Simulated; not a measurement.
Single-point calculation of Ir

System: Ir (Fm-3m, 1 atom in the cell).
Method: DFT, PBE, plane waves, PAW, no spin polarisation.

Figures and captions count atoms from 1; the log counts them from 0 in places.

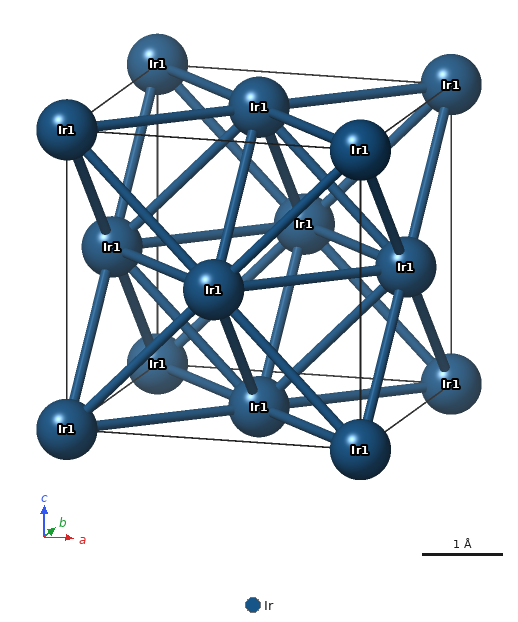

*The structure (ball-and-stick view of the cell 4 times as large as that of the calculation, set on its symmetry axes, seen slightly off an axis; atoms are numbered from 1 in the order of the input).*

Near neighbours in the crystal (not all of them lie inside the picture): Ir has 12 Ir at 2.74 Å.

### Key numbers

- outcome: converged
- space group (tolerance 0.01 Å): Fm-3m (225)
- electrons treated: 17
- free energy: −11935.3134 eV
- Fermi energy: 25.077 eV
- gap on the k-point mesh: none (metallic)
- pressure: −0.02 GPa
- largest force (length of the vector): under 0.001 eV/Å
- hardware: 2 threads of Arm Neoverse V1, 24 GiB of memory available, shared host
- wall time: 1.1 s (CPU time 2.1 s)
- peak memory: 0.29 GiB

### Notes

Settings chosen away from the usual ones: scf.lower_state_search set to off. Spin–orbit coupling is left out, which matters for Ir.

### The input
```yaml
crystal:
  lattice:
    - [0.0, 1.9353281496, 1.9353281496]
    - [1.9353281496, 0.0, 1.9353281496]
    - [1.9353281496, 1.9353281496, 0.0]
  atoms:
    - { symbol: Ir, position: [0.0, 0.0, 0.0] }
basis:
  ecutwfc: 420
kpoints:
  mp_grid: { grid: [18, 18, 18] }
hamiltonian:
  xc: pbe
scf:
  occupations: { method: gaussian, width: 0.1 }
  lower_state_search: "off"
output:
  forces: true
  eigenvalues: true
  stress: true
```

Launched with:
```bash
dft run input.yaml --threads 2 --pin off --max-ram 5632MiB --backend cpu --events-out ev --progress --plain --runs-dir out
```

### The program's output
```
Engine: dft, aarch64-unknown-linux-gnu
Pseudopotentials: kind: paw
Pseudopotential: Ir, paw, valence charge 17, recommended cutoff 420 eV (normal), Ir.paw
Functional definition: PBE
  parameter kappa = 0.804
  parameter beta = 0.06672455060314922
  exchange = pbe_x(kappa = kappa, mu = beta*pi^2/3)
  correlation = pbe_c(beta = beta)
Crystal: 1 atoms, lattice volume = 14.498 Å³
Basis set: ecut = 420 eV, 283 PW (Γ), exchange–correlation on 40×40×40 points (8 copies of the dense FFT grid, shifted against one another)
Bands: 13, of which v1, the nominal top of the filled ones, is band 9 counted from 1 (8 counted from 0)
Symmetry: 48 space group operations
Space group: Fm-3m (ITA 225), of the structure as read, at distance tolerance 2.4e-5 Å
k-points: 195 of 5832
Non-local potential: Ir, projectors of the file, l = 0: 3, l = 1: 2, l = 2: 2, l = 3: 1
PAW form: soft (Blöchl's): semilocal exchange-correlation on the pseudo side does not see the compensation charge
PAW one-centre angular grid: Ir, 590 points (default); XC on 64 Gauss nodes
Initial density: superposition of atomic densities (neutral atoms: chi_scale 0, normalization atom), corrected by the library's trained network
Initial wavefunctions: pseudopotential atomic-orbital guess
Functional: x = pbe(κ = 0.804, μ = 0.2195149727645171), c = pbe(β = 0.06672455060314922)
SCF iter   1: F=—  HF=-11935.312354 eV  |F-HF|=—  |Δ(HF+E_count)|=         —  Δρ=3.90e-3  dr2=2.79e-4  ethr=1.77e-3  ⟨swp⟩=5.0  Hψ=12739  notcnv=0
preconditioner: auto → none  [metal: Δε(μ)=0.009 eV  Ē_g=13.939 eV  σ=0.100 eV  W_gap=0.05  n_scr=0 (ndim 8)  ℏωp=29.3 eV  f_vac=0.000  D(μ)=1.06/eV (n_scr^D=14)]
SCF iter   2: F=—  HF=-11935.313088 eV  |F-HF|=—  |Δ(HF+E_count)|=   7.34e-4  Δρ=2.02e-3  dr2=7.85e-5  ethr=1.64e-6  ⟨swp⟩=2.6  Hψ=5417  notcnv=0
SCF iter   3: F=—  HF=-11935.313399 eV  |F-HF|=—  |Δ(HF+E_count)|=   3.11e-4  Δρ=3.22e-4  dr2=1.44e-5  ethr=4.62e-7  ⟨swp⟩=2.0  Hψ=3354  notcnv=0
SCF iter   4: F=—  HF=-11935.313394 eV  |F-HF|=—  |Δ(HF+E_count)|=   4.67e-6  Δρ=8.54e-5  dr2=7.40e-7  ethr=8.49e-8  ⟨swp⟩=2.3  Hψ=3358  notcnv=0
iter 5 did not close the SCF: its close was put off for the readings that it lacked (scf_convergence_deferred on its scf_iter line)
SCF iter   5: F=-11935.313394 eV  HF=-11935.313394 eV  |F-HF|=3.34e-8  |Δ(HF+E_count)|=   1.98e-7  Δρ=3.14e-5  dr2=8.10e-8  ethr=4.35e-9  ⟨swp⟩=1.7  Hψ=2970  notcnv=0
SCF iter   6: F=-11935.313394 eV  HF=-11935.313394 eV  |F-HF|=6.37e-10  |Δ(HF+E_count)|=   1.48e-8  Δρ=3.03e-6  dr2=9.58e-10  ethr=4.76e-10  ⟨swp⟩=3.4  Hψ=9063  notcnv=0
SCF 1 converged in 6 iterations: F = -11935.313394 eV  dr2 = 9.58e-10
  greatest PAW one-centre occupation: 1.000 electrons in one spin orbital (limit 2), on the Ir atom at site 0 (counted from 0), in its partial waves of l = 0
SCF converged after 6 iterations
Free energy (F): -11935.313394 eV
Harris-Foulkes:  -11935.313394 eV  (|F-HF|=6.37e-10)
Internal energy: -11935.308092 eV  (E = F + TS)
E sigma→0 (E₀):  -11935.310743 eV
Entropy (-TS):   -0.005302 eV (-5.302 meV/atom)
Fermi energy:    25.077011 eV
--- Per-component energies (eV) ---
  E_band       = -93.845919
  E_kinetic    = 622.429843
  E_local      = -1091.711760  (includes V_loc(G=0)·N_el)
  E_nonlocal   = 72.521586
  E_hartree    = 417.298562
  E_xc         = -267.838487
  E_vxc        = -299.924680  (∫ρ·V_xc dr)
  E_paw        = -9223.323508  (= ΣΔE_a)
  E_vpaw       = -231.759155  (= ΣTr[D̂ρ^β])
  E_aug_tail   = 0.000054  (compensation charges beyond the density's cutoff)
  E_ewald      = -2464.684382
  E_smearing   = -0.005302  (= −TS)
  E_closure    = 0.000000  (closes the sum)
  Σ components = -11935.313394   (vs F -11935.313394, Δ=0.00e0)
--- Forces (eV/Å), atoms counted from 1 ---
  atom   1  Ir     0.00000000     0.00000000     0.00000000
  max |Σ_I F_I| component: 1.23e-32 eV/Å
--- Stress (GPa, compression-positive) ---
       -0.019219       0.000000       0.000000
        0.000000      -0.019219      -0.000000
        0.000000      -0.000000      -0.019219
  P = ⅓ Tr σ = -0.0192 GPa (-0.192 kbar)
--- Band table (eV; the first three rows and the last of 195) ---
  k-point 0: bands = ["-67.7588", "-24.2655", "-24.2655", "-24.2655", "14.1762", "21.2969", "21.2969", "21.2969", "23.8887", "23.8887", "38.7150", "44.0914", "44.0914"]
  k-point 1: bands = ["-67.7570", "-24.2882", "-24.2687", "-24.2687", "14.3110", "21.2251", "21.3547", "21.3547", "23.8510", "23.8510", "38.9464", "43.4450", "44.3136"]
  k-point 2: bands = ["-67.7519", "-24.3532", "-24.2777", "-24.2777", "14.7019", "21.0408", "21.5062", "21.5062", "23.7689", "23.7689", "39.5832", "42.1204", "44.9618"]
  k-point 194: bands = ["-67.6805", "-24.7801", "-24.7082", "-24.5412", "18.9272", "19.8466", "20.8665", "23.4080", "26.4746", "33.0046", "33.2214", "34.5066", "38.0565"]
```
